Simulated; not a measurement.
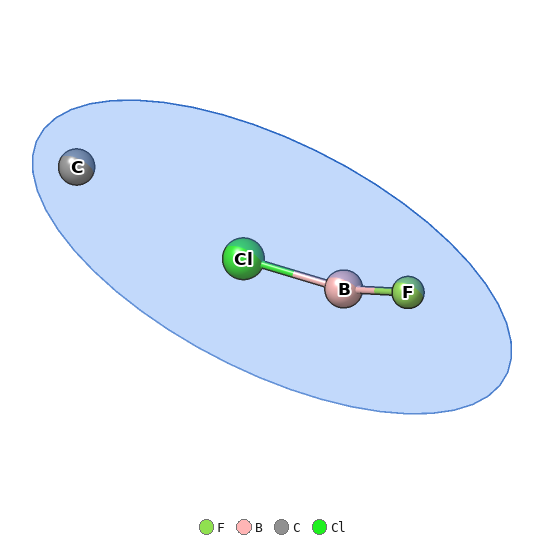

All proper rotation axes (lines) and mirror planes (discs) of the structure are drawn in. Depth is shown by fading: the farther an atom, the more it takes the colour of the background. State: charge +1, singlet. The computed structure is the end point of a PBE-D4/def2-SVP optimisation. No frequency run is at hand to confirm it as a minimum.

Question: Name the symmetry elements and the point group.

Answer: It has 1 mirror plane. Point group Cs. The group has 2 operations. The geometry is achiral, and symmetry allows a dipole moment.

Run time: the calculation behind this (4 atoms in its input) took 13 s of wall time on 2 threads of AMD EPYC 9R45. The host was shared, so the time is rough. The program was a development build.
